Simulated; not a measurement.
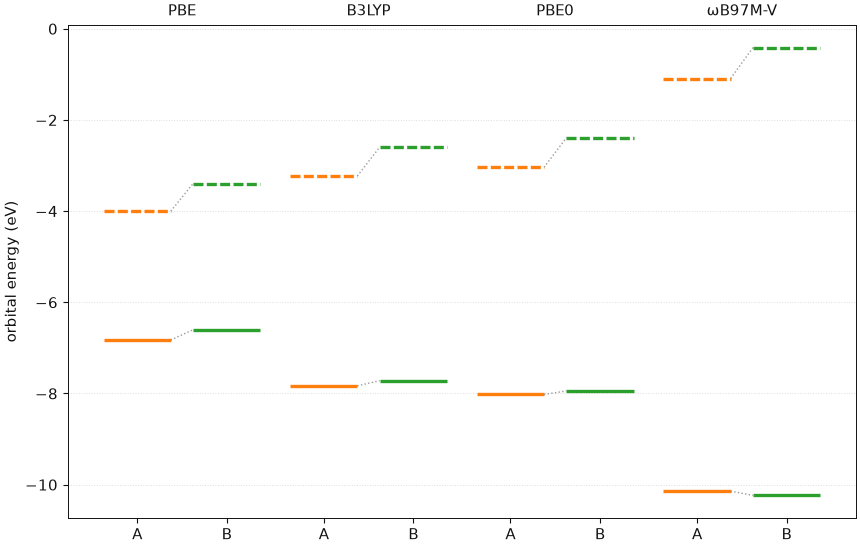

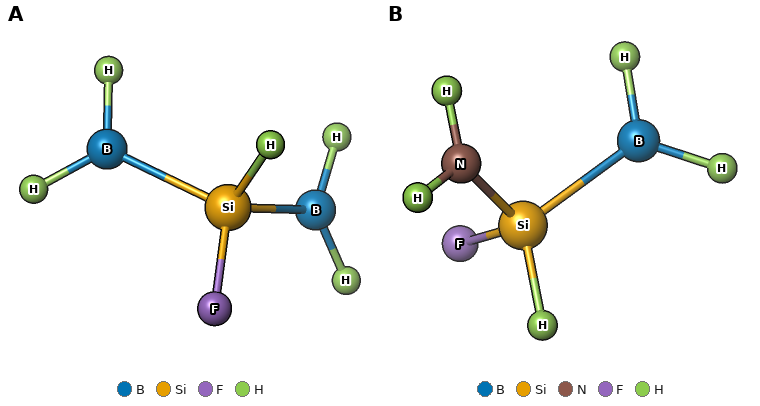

One change: A, B₂SiH₅F (SMILES B[SiH](B)F), becomes B, BSiNH₅F (SMILES B[Si@@H](N)F). BH₂ on Si is replaced by NH₂. HOMO (solid) and LUMO (dashed) computed in def2-TZVPP at PBE0-D4/def2-TZVP geometries, both minima by their frequencies, gas phase.

> What does the change do to HOMO and LUMO?

PBE: the HOMO rises by 0.23 eV, the LUMO rises by 0.61 eV, and the separation goes from 2.83 to 3.21 eV. B3LYP: the HOMO rises by 0.11 eV, the LUMO rises by 0.64 eV, and the separation goes from 4.60 to 5.12 eV. PBE0: the HOMO rises by 0.08 eV, the LUMO rises by 0.65 eV, and the separation goes from 4.98 to 5.56 eV. ωB97M-V: the HOMO falls by 0.10 eV, the LUMO rises by 0.68 eV, and the separation goes from 9.05 to 9.82 eV.

> Do the functionals agree on the effect?

Not on every direction; the HOMO shift lies between −0.10 and 0.23 eV and the LUMO shift between 0.61 and 0.68 eV, while the separations themselves differ by up to 6.6 eV between functionals.
